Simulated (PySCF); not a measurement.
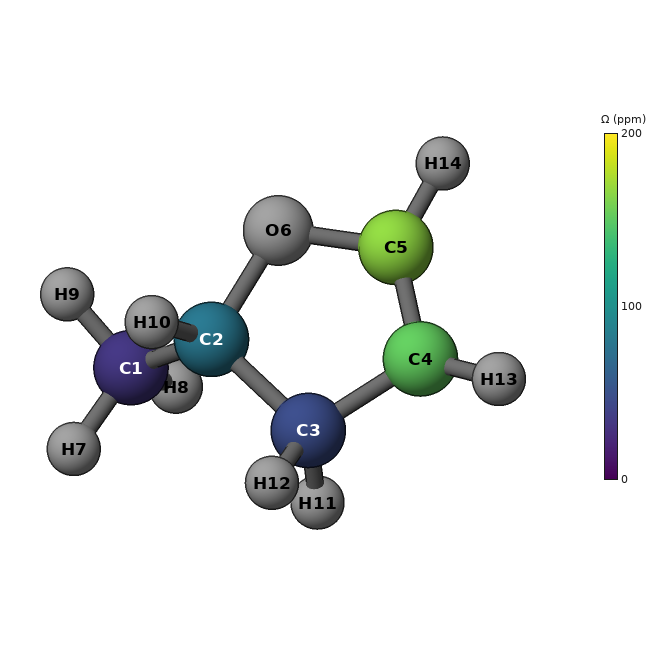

The C atoms are coloured by the span of their shielding tensor. Geometry: a frame of a GFN2-xTB molecular-dynamics simulation, not a minimum. Method: GIAO PBE0/pcSseg-1 NMR shielding, non-relativistic, gas phase (PySCF 2.14.0). Principal shieldings σ11 ≤ σ22 ≤ σ33, span Ω = σ33 − σ11, skew κ = 3(σiso − σ22)/Ω.

Give the shielding tensors of the C atoms.

| atom | σ11 | σ22 | σ33 | σiso | Ω | κ |
| --- | --- | --- | --- | --- | --- | --- |
| C1 | 153.5 | 157.4 | 186.0 | 165.6 | 32.4 | 0.76 |
| C2 | 68.0 | 91.7 | 147.5 | 102.4 | 79.5 | 0.40 |
| C3 | 127.4 | 150.5 | 174.6 | 150.8 | 47.2 | 0.02 |
| C4 | −6.6 | 126.4 | 145.5 | 88.4 | 152.1 | −0.75 |
| C5 | −70.1 | 59.0 | 96.4 | 28.4 | 166.5 | −0.55 |

Shieldings and span in ppm.

Time and hardware: the PBE0/pcSseg-1 NMR shielding run behind this (14 atoms in its input) needed 34 s of wall time on one thread (processor not recorded).
